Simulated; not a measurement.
## Pd(111) / 4 layers Re(0001) / Pd(111): conductance against the smearing width

Wanted: the least effort in the smearing width that serves for the transmission of Pd(111) / 4 layers Re(0001) / Pd(111).

Program: an electronic-structure code. Level of theory: plane-wave DFT, PBE, PAW files; ballistic transport by layer matching (Landauer), zero bias. Results are calculated unless marked as measured.

**1. The structure**

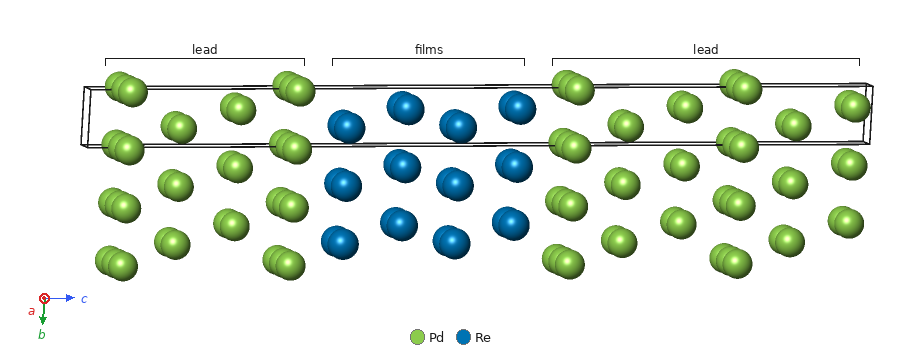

The cell as given, from the side, with the c axis across the page (palladium green, rhenium blue). 2×3×1 cells are drawn. Some periodic images of atoms are drawn too.

The cell holds 14 atoms: 10 Pd and 4 Re. Cell: a = 2.751 Å, b = 2.751 Å, c = 31.441 Å, α = 90.0°, β = 90.0°, γ = 120.0°. It derives from Pd and Re. Regions: lead, 10 atoms (10 Pd); films, 4 atoms (4 Re). The structure is stacked along c, and the current runs across the ab planes.

**2. Rung 1**

This rung of a ladder sets the smearing width to 0.4 eV, coarser than advised. Energies from -0.27 to 0.27 eV in steps of 0.036 eV cover the slope of the Fermi function at 300 K, so the program can form a conductance.

input.yaml

```yaml
crystal:
  lattice:
    - [2.7505039575, 0.0, 0.0]
    - [-1.3752519787, 2.3820063004, 0.0]
    - [0.0, 0.0, 31.441049758]
  atoms:
    - { symbol: Pd, position: [0.0, 0.0, 0.0357140918] }
    - { symbol: Pd, position: [0.3333333333, 0.6666666667, 0.1071422755] }
    - { symbol: Pd, position: [0.6666666667, 0.3333333333, 0.1785704592] }
    - { symbol: Pd, position: [0.0, 0.0, 0.2499986429] }
    - { symbol: Re, position: [0.3333333333, 0.6666666667, 0.3214275051] }
    - { symbol: Re, position: [0.6666666667, 0.3333333333, 0.3928570459] }
    - { symbol: Re, position: [0.3333333333, 0.6666666667, 0.4642865867] }
    - { symbol: Re, position: [0.6666666667, 0.3333333333, 0.5357161275] }
    - { symbol: Pd, position: [0.0, 0.0, 0.6071449898] }
    - { symbol: Pd, position: [0.3333333333, 0.6666666667, 0.6785731735] }
    - { symbol: Pd, position: [0.6666666667, 0.3333333333, 0.7500013571] }
    - { symbol: Pd, position: [0.0, 0.0, 0.8214295408] }
    - { symbol: Pd, position: [0.3333333333, 0.6666666667, 0.8928577245] }
    - { symbol: Pd, position: [0.6666666667, 0.3333333333, 0.9642859082] }
kpoints:
  mp_grid: { grid: [13, 13, 1] }
hamiltonian:
  xc: pbe
scf:
  occupations: { method: fermi_dirac, width: 0.4 }
output:
  transmission:
    leads: [[0, 1]]
    kmesh: [20, 20]
    e_range: [-0.27, 0.27]
    de: 0.036
```

Run with:

```sh
> dft run input.yaml --threads 4 --pin off --max-ram 8192MiB --backend cpu --events-out ev --progress --plain --runs-dir out
```

Numbers of over 12 decimals in the logs are rounded to 6 here.

Output:

```text
band count auto-derived: 156 (N_el = 240.0; filled up to band 120; 144 by the electrons, moments and atoms)
Engine: dft, aarch64-unknown-linux-gnu
Pseudopotentials: kind: paw
Pseudopotential: Pd, paw, valence charge 18, recommended cutoff 420 eV (normal), Pd.paw
Pseudopotential: Re, paw, valence charge 15, recommended cutoff 420 eV (normal), Re.paw
Functional definition: PBE
  parameter kappa = 0.804
  parameter beta = 0.066725
  exchange = pbe_x(kappa = kappa, mu = beta*pi^2/3)
  correlation = pbe_c(beta = beta)
Crystal: 14 atoms, lattice volume = 205.993 Å³
Basis set: ecut = 420 eV, 4035 PW (Γ)
Bands: 156, of which v1, the nominal top of the filled ones, is band 120 counted from 1 (119 counted from 0)
Symmetry: 12 space group operations
Space group: P-3m1 (ITA 164), of the structure as read, at distance tolerance 5.9e-5 Å
k-points: 21 of 169
Non-local potential: Pd, projectors of the file, l = 0: 2, l = 1: 2, l = 2: 2, l = 3: 1
Non-local potential: Re, projectors of the file, l = 0: 3, l = 1: 2, l = 2: 2, l = 3: 1
PAW form: soft (Blöchl's): semilocal exchange-correlation on the pseudo side does not see the compensation charge
PAW one-centre angular grid: Pd, 590 points (default); XC on 64 Gauss nodes
PAW one-centre angular grid: Re, 590 points (default); XC on 64 Gauss nodes
Initial density: superposition of atomic densities (neutral atoms: chi_scale 0, normalization atom), corrected by the library's trained network
Initial wavefunctions: pseudopotential atomic-orbital guess
Functional: x = pbe(κ = 0.804, μ = 0.219515), c = pbe(β = 0.066725)
SCF iter   1: F=—  HF=-113205.054836 eV  |F-HF|=—  |Δ(HF+E_count)|=         —  Δρ=2.27e-2  dr2=8.39e1  ethr=1.77e-3  ⟨swp⟩=5.3  Hψ=11478  notcnv=0  defer=18
preconditioner: auto → Kerker (q_TF=auto, 2.799 Å⁻¹)  [metal: Δε(μ)=0.026 eV  Ē_g=9.860 eV  σ=0.400 eV  W_gap=0.02  n_scr=82 (ndim 8)  ℏωp=29.3 eV  f_vac=0.000  D(μ)=14.56/eV (n_scr^D=184)]
SCF iter   2: F=—  HF=-113204.889495 eV  |F-HF|=—  |Δ(HF+E_count)|=   1.65e-1  Δρ=1.24e-2  dr2=3.44e1  ethr=1.77e-3  ⟨swp⟩=1.0  Hψ=3782  notcnv=0  defer=16
SCF iter   3: F=—  HF=-113204.769829 eV  |F-HF|=—  |Δ(HF+E_count)|=   1.20e-1  Δρ=2.12e-3  dr2=1.31e0  ethr=1.77e-3  ⟨swp⟩=1.0  Hψ=3216  notcnv=0  defer=16
SCF iter   4: F=—  HF=-113204.763530 eV  |F-HF|=—  |Δ(HF+E_count)|=   6.30e-3  Δρ=7.76e-4  dr2=2.32e-2  ethr=5.45e-4  ⟨swp⟩=1.0  Hψ=3780  notcnv=0  defer=16
SCF iter   5: F=—  HF=-113204.762916 eV  |F-HF|=—  |Δ(HF+E_count)|=   6.14e-4  Δρ=2.44e-4  dr2=4.58e-3  ethr=9.65e-6  ⟨swp⟩=1.0  Hψ=3214  notcnv=0  defer=16
SCF iter   6: F=—  HF=-113204.762863 eV  |F-HF|=—  |Δ(HF+E_count)|=   5.35e-5  Δρ=5.96e-5  dr2=1.68e-4  ethr=1.91e-6  ⟨swp⟩=1.0  Hψ=3214  notcnv=0  defer=16
SCF iter   7: F=—  HF=-113204.762847 eV  |F-HF|=—  |Δ(HF+E_count)|=   1.57e-5  Δρ=3.37e-5  dr2=3.56e-5  ethr=6.98e-8  ⟨swp⟩=1.0  Hψ=3214  notcnv=0  defer=16
SCF iter   8: F=—  HF=-113204.763256 eV  |F-HF|=—  |Δ(HF+E_count)|=   4.09e-4  Δρ=1.02e-5  dr2=1.96e-6  ethr=1.49e-8  ⟨swp⟩=1.0  Hψ=3214  notcnv=0  defer=16
SCF iter   9: F=—  HF=-113204.763256 eV  |F-HF|=—  |Δ(HF+E_count)|=   3.12e-8  Δρ=2.11e-6  dr2=1.04e-7  ethr=8.17e-10  ⟨swp⟩=1.0  Hψ=3214  notcnv=0  defer=16
SCF iter  10: F=-113204.763256 eV  HF=-113204.763256 eV  |F-HF|=3.22e-9  |Δ(HF+E_count)|=   1.88e-9  Δρ=4.29e-7  dr2=3.52e-9  ethr=4.17e-11  ⟨swp⟩=6.7  Hψ=7265  notcnv=0
SCF 1 converged in 10 iterations: F = -113204.763256 eV  dr2 = 3.52e-9
  greatest PAW one-centre occupation: 1.000 electrons in one spin orbital (limit 2), on the Re atom at site 6 (counted from 0), in its partial waves of l = 0
transmission: 234 of 2332 steps passed
transmission: 468 of 2332 steps passed
[...]
transmission: 2332 of 2332 steps passed
SCF converged after 10 iterations
Free energy (F): -113204.763256 eV
Harris-Foulkes:  -113204.763256 eV  (|F-HF|=3.22e-9)
Internal energy: -113197.508074 eV  (E = F + TS)
E sigma→0 (E₀):  -113201.135665 eV
Entropy (-TS):   -7.255182 eV (-518.227 meV/atom)
Fermi energy:    21.360715 eV
--- Per-component energies (eV) ---
  E_band       = -1605.614758
  E_kinetic    = 7305.800858
  E_local      = -25962.976213  (includes V_loc(G=0)·N_el)
  E_nonlocal   = 2365.723074
  E_hartree    = 10944.406885
  E_xc         = -3305.381495
  E_vxc        = -3336.454144  (∫ρ·V_xc dr)
  E_paw        = -72137.481483  (= ΣΔE_a)
  E_vpaw       = -3866.522222  (= ΣTr[D̂ρ^β])
  E_aug_tail   = 0.002058  (compensation charges beyond the density's cutoff)
  E_ewald      = -32407.601759
  E_smearing   = -7.255182  (= −TS)
  E_closure    = 0.000000  (closes the sum)
  Σ components = -113204.763256   (vs F -113204.763256, Δ=0.00e0)
--- Band table (eV; the first three rows and the last of 21) ---
  k-point 0: bands = [... 116 lower, 19.9189, 20.1669, 20.1669, 20.2459, 20.2459, 20.4981, 20.4981, 20.5900, ... 32 higher]
  k-point 1: bands = [... 116 lower, 20.0137, 20.0862, 20.1026, 20.1635, 20.2162, 20.4498, 20.4629, 20.4884, ... 32 higher]
  k-point 2: bands = [... 116 lower, 20.0614, 20.2279, 20.2621, 20.3250, 20.3882, 20.5106, 20.5579, 20.7754, ... 32 higher]
  k-point 20: bands = [... 116 lower, 20.9877, 21.0542, 21.0621, 21.1099, 21.6876, 23.3381, 23.4983, 23.6353, ... 32 higher]
--- Transmission ---
  basis      : 55 plane waves across, 53 finite elements along
  points     : 44, standing for a mesh of 20 x 20
  filling    : by the input's occupations and mesh, since the crystals that have channels conduct as metals do. If one of these is a semiconductor, that mesh has misplaced its level
  energies   : 16 from -0.270000 to 0.270000 eV about the Fermi level, 0.036000 eV apart; the leads are filled to 0.000000 eV, and channels, transmission and decay are at 0.018000 eV
  crystal 0  : Pd1, at the sites [0, 1], period 2.2458 Å, over 22.46 Å; its Hamiltonian steps by up to 0.5 meV
    offset         : up to 0.0000 Å between an atom of the period and one for which it stands
    filled         : the energies don't show the level at which it is neutral, so that its conductances can be far off (widen output.transmission.e_range or lay more layers, and without a second SCF fill by fermi_dirac at their temperature on more k-points)
    channels       : 4.975000e-1 a spin
    conductance    : 7.1366e14 S/m² at 300 K; may be off by some 0.0 % by where its bands' edges are placed, 10.7 % from the k-mesh
    slowest decay  : 0.0285 /Å at (0.5000, 0.0000)
  junction   : crystal 0 to crystal 0, -1.55 to 27.65 Å
    transmission   : 1.999754e-1 a spin
    conductance    : 2.7143e14 S/m² at 300 K (2.8863e14 on every other point, 2.7054e14 on every other energy)
    error estimate : 0.3 % from the energy spacing and 1.5 % from band edges of the leads and from resonances (wavevectors taken as independent; lower de), 17.1 % from the k-mesh, 1.1 % from the steps of its leads' Hamiltonians or their offsets (lay more layers)
    resistance     : 2.2830e-3 Ω µm² beyond half of each lead's own
```

The job ended after 44 s (4 threads of Arm Neoverse V1, shared host; peak memory 1.1 GiB).

The run finished; it serves as a test, and its numbers are not taken as the result.

**3. Rung 2**

This rung of a ladder sets the smearing width to 0.2 eV, coarser than advised.

input.yaml: that of step 2 with these lines changed.

```diff
@@ -25,3 +25,3 @@
 scf:
-  occupations: { method: fermi_dirac, width: 0.4 }
+  occupations: { method: fermi_dirac, width: 0.2 }
 output:
```

Output:

```text
[...]
Crystal: 14 atoms, lattice volume = 205.993 Å³
Basis set: ecut = 420 eV, 4035 PW (Γ)
Bands: 148, of which v1, the nominal top of the filled ones, is band 120 counted from 1 (119 counted from 0)
Symmetry: 12 space group operations
[...]
k-points: 21 of 169
[...]
SCF iter   1: F=—  HF=-113202.014177 eV  |F-HF|=—  |Δ(HF+E_count)|=         —  Δρ=1.91e-2  dr2=5.72e1  ethr=1.77e-3  ⟨swp⟩=5.2  Hψ=11004  notcnv=0  defer=51
[...]
SCF iter   9: F=-113201.840295 eV  HF=-113201.840295 eV  |F-HF|=6.16e-8  |Δ(HF+E_count)|=   4.05e-8  Δρ=2.11e-6  dr2=6.50e-8  ethr=4.17e-11  ⟨swp⟩=8.0  Hψ=8907  notcnv=0
SCF 1 converged in 9 iterations: F = -113201.840295 eV  dr2 = 6.50e-8
[...]
transmission: 234 of 2332 steps passed
transmission: 468 of 2332 steps passed
[...]
transmission: 2332 of 2332 steps passed
SCF converged after 9 iterations
Free energy (F): -113201.840295 eV
[...]
Internal energy: -113199.650004 eV  (E = F + TS)
E sigma→0 (E₀):  -113200.745150 eV
Entropy (-TS):   -2.190291 eV (-156.449 meV/atom)
Fermi energy:    21.225595 eV
[...]
--- Band table (eV; the first three rows and the last of 21) ---
  k-point 0: bands = [... 116 lower, 19.9573, 20.1908, 20.1908, 20.2147, 20.2147, 20.4677, 20.4677, 20.6269, ... 24 higher]
  k-point 1: bands = [... 116 lower, 20.0401, 20.1075, 20.1352, 20.1767, 20.2099, 20.4317, 20.4618, 20.4619, ... 24 higher]
  k-point 2: bands = [... 116 lower, 20.1050, 20.2135, 20.2517, 20.2994, 20.3766, 20.5104, 20.5702, 20.7356, ... 24 higher]
  k-point 20: bands = [... 116 lower, 20.9809, 21.0274, 21.0469, 21.1216, 21.6167, 23.2638, 23.4235, 23.5563, ... 24 higher]
--- Transmission ---
  basis      : 55 plane waves across, 53 finite elements along
  points     : 44, standing for a mesh of 20 x 20
[...]
filled         : 110.8 meV over the level at which it is neutral
    channels       : 9.325000e-1 a spin
[...]
slowest decay  : 0.0509 /Å at (0.3000, 0.1000)
  junction   : crystal 0 to crystal 0, -1.55 to 27.65 Å
    transmission   : 4.290864e-1 a spin
[...]
resistance     : 1.1802e-3 Ω µm² beyond half of each lead's own
```

Run time: 48 s. Hardware: 4 threads; peak memory 1.1 GiB.

The run finished; it serves as a test, and its numbers are not taken as the result.

**4. Rung 3**

This rung of a ladder sets the smearing width to 0.1 eV.

input.yaml: that of step 3 with these lines changed.

```diff
@@ -25,3 +25,3 @@
 scf:
-  occupations: { method: fermi_dirac, width: 0.2 }
+  occupations: { method: fermi_dirac, width: 0.1 }
 output:
```

Output:

```text
[...]
Crystal: 14 atoms, lattice volume = 205.993 Å³
Basis set: ecut = 420 eV, 4035 PW (Γ)
Bands: 144, of which v1, the nominal top of the filled ones, is band 120 counted from 1 (119 counted from 0)
Symmetry: 12 space group operations
[...]
k-points: 21 of 169
[...]
SCF iter   1: F=—  HF=-113201.107908 eV  |F-HF|=—  |Δ(HF+E_count)|=         —  Δρ=2.00e-2  dr2=5.52e1  ethr=1.77e-3  ⟨swp⟩=5.1  Hψ=10342  notcnv=0  defer=95
[...]
SCF iter  10: F=-113200.954442 eV  HF=-113200.954442 eV  |F-HF|=5.27e-9  |Δ(HF+E_count)|=   3.32e-9  Δρ=5.62e-7  dr2=5.60e-9  ethr=4.17e-11  ⟨swp⟩=7.4  Hψ=5700  notcnv=0
SCF 1 converged in 10 iterations: F = -113200.954442 eV  dr2 = 5.60e-9
[...]
transmission: 234 of 2332 steps passed
transmission: 468 of 2332 steps passed
[...]
transmission: 2332 of 2332 steps passed
SCF converged after 10 iterations
Free energy (F): -113200.954442 eV
[...]
Internal energy: -113200.297176 eV  (E = F + TS)
E sigma→0 (E₀):  -113200.625809 eV
Entropy (-TS):   -0.657266 eV (-46.948 meV/atom)
Fermi energy:    21.180549 eV
[...]
--- Band table (eV; the first three rows and the last of 21) ---
  k-point 0: bands = [... 116 lower, 19.9687, 20.1977, 20.1977, 20.2068, 20.2068, 20.4625, 20.4625, 20.6425, ... 20 higher]
  k-point 1: bands = [... 116 lower, 20.0534, 20.1169, 20.1491, 20.1793, 20.2097, 20.4311, 20.4540, 20.4596, ... 20 higher]
  k-point 2: bands = [... 116 lower, 20.1170, 20.2062, 20.2519, 20.2945, 20.3846, 20.5137, 20.5668, 20.7289, ... 20 higher]
  k-point 20: bands = [... 116 lower, 20.9978, 21.0219, 21.0421, 21.1370, 21.5939, 23.2395, 23.3990, 23.5299, ... 20 higher]
--- Transmission ---
  basis      : 55 plane waves across, 53 finite elements along
  points     : 44, standing for a mesh of 20 x 20
[...]
filled         : 47.2 meV over the level at which it is neutral
    channels       : 1.292500e0 a spin
[...]
slowest decay  : 0.1761 /Å at (0.3500, 0.3000)
  junction   : crystal 0 to crystal 0, -1.55 to 27.65 Å
    transmission   : 5.011823e-1 a spin
[...]
resistance     : 1.1070e-3 Ω µm² beyond half of each lead's own
```

The job ended after 54 s (4 threads; peak memory 1.1 GiB).

Numbers from this step:

- free energy: -113200.9544 eV
- energy at zero smearing: -113200.6258 eV
- Fermi energy: 21.18 eV
- cell area: 6.552 Å²
- step of the lead's potential: 5.3 meV
- ballistic conductance of the lead: 1.56e15 S/m²
- estimated errors of the lead's conductance: 0, 5, 15.7 % (band edges, k-mesh, distance from neutral)
- lead conductance per cell: 1.317 G₀
- conductance of the junction: 5.72e14 S/m²
- junction conductance per cell: 0.4835 G₀
- estimated errors of the junction's conductance: 0.9, 2.3, 9.6, 11.9, 2 % (energy step, band edges, k-mesh, leads' steps, distance from neutral)
- area resistance that the stack adds (contact term taken off, spin by spin): 1.107 fΩ m²

Per spin. Table of transmission, zone mean by energy, zero at the Fermi level:

| energy (eV) | transmission, zone mean |
| --- | --- |
| -0.270 | 0.543 |
| -0.234 | 0.550 |
| -0.198 | 0.593 |
| -0.162 | 0.543 |
| -0.126 | 0.549 |
| -0.090 | 0.505 |
| -0.054 | 0.487 |
| -0.018 | 0.477 |
| 0.018 | 0.501 |
| 0.054 | 0.462 |
| 0.090 | 0.423 |
| 0.126 | 0.333 |
| 0.162 | 0.241 |
| 0.198 | 0.158 |
| 0.234 | 0.123 |
| 0.270 | 0.167 |

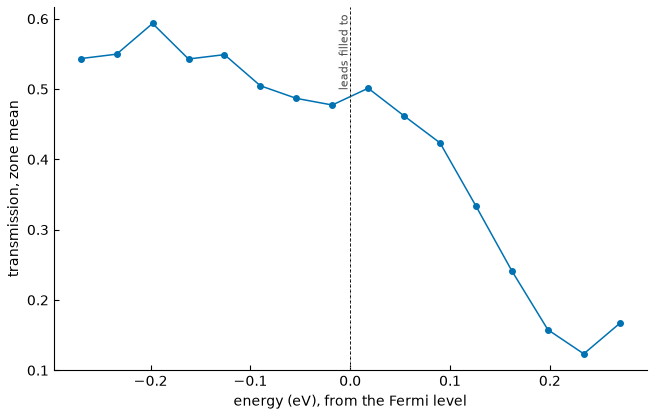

Transmission, zone mean, plotted against energy.

The lead's potential steps by 5.3 meV from period to period, small in itself. The program estimates the junction's conductance to 9.6 % from the k-mesh, 2 % from the leads' distance from neutral and 12 % from their steps.

**5. Rung 4**

This rung of a ladder sets the smearing width to 0.05 eV.

input.yaml: that of step 4 with these lines changed.

```diff
@@ -25,3 +25,3 @@
 scf:
-  occupations: { method: fermi_dirac, width: 0.1 }
+  occupations: { method: fermi_dirac, width: 0.05 }
 output:
```

Output:

```text
[...]
Crystal: 14 atoms, lattice volume = 205.993 Å³
Basis set: ecut = 420 eV, 4035 PW (Γ)
Bands: 144, of which v1, the nominal top of the filled ones, is band 120 counted from 1 (119 counted from 0)
Symmetry: 12 space group operations
[...]
k-points: 21 of 169
[...]
--- Transmission ---
  basis      : 55 plane waves across, 53 finite elements along
  points     : 44, standing for a mesh of 20 x 20
[...]
filled         : 24.5 meV over the level at which it is neutral
    channels       : 1.367500e0 a spin
[...]
slowest decay  : 0.1591 /Å at (0.3500, 0.3000)
  junction   : crystal 0 to crystal 0, -1.55 to 27.65 Å
    transmission   : 5.080761e-1 a spin
[...]
resistance     : 1.1019e-3 Ω µm² beyond half of each lead's own
[key lines of the parts left out:]
SCF converged after 10 iterations
Free energy (F): -113200.694803 eV
Fermi energy:    21.168008 eV
```

Wall time 55 s (4 threads); peak memory 1.1 GiB; 3 min of CPU time.

This step gave:

```
free energy                                                                : -113200.6948 eV
energy at zero smearing                                                    : -113200.6025 eV
Fermi energy                                                               : 21.17 eV
step of the lead's potential                                               : 6.4 meV
ballistic conductance of the lead                                          : 1.67e15 S/m²
estimated errors of the lead's conductance                                 : 0, 5.4, 8.1 % (band edges, k-mesh, distance from neutral)
lead conductance per cell                                                  : 1.415 G₀
conductance of the junction                                                : 5.88e14 S/m²
junction conductance per cell                                              : 0.4975 G₀
estimated errors of the junction's conductance                             : 1.8, 0.1, 10, 11.9, 0.4 % (energy step, band edges, k-mesh, leads' steps, distance from neutral)
area resistance that the stack adds (contact term taken off, spin by spin) : 1.102 fΩ m²
```

The conductance of the junction is 5.9e14 S/m², 2.9 % over the 5.7e14 S/m² of the last finished run, within the error estimates, leads' steps apart, of 9.6 and 10 %. The estimate from the leads' steps, 12 %, is larger still.

(Part 1 of 2 ends here.)

[Logs are printed without paths, hosts, clocks, repeated set-up lines and the standing remarks that a program may print on its own settings, such as how far it seeks lower states.]

[Hosts, paths, dates, database ids (printed as entryN), source tags and the programs' standing remarks are cut or masked in the printed files.]
